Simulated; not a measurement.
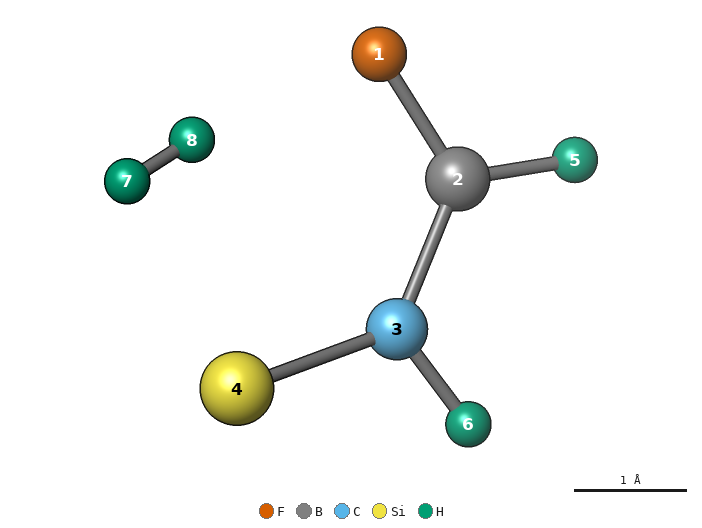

Numbered structure. The computed structure is the end point of a PBE0-D4/def2-TZVP optimisation. No frequency run is at hand to confirm it as a minimum.

**What is the geometry at C3?**

C3 has 3 neighbours (B2 at 1.52, Si4 at 1.72, H6 at 1.10 Å); the arrangement is trigonal planar.

**What is the geometry at B2?**

B2 has 3 neighbours (F1 at 1.35, C3 at 1.52, H5 at 1.20 Å); the arrangement is trigonal planar.

**What is the dihedral angle F1–B2–C3–Si4?**

0° in size, that is syn (eclipsed).

The PBE0-D4/def2-TZVP run behind this (8 atoms in its input) needed 34 s (wall time) on 2 threads of Arm Neoverse V2. The host was shared with other jobs. The program was a development build.
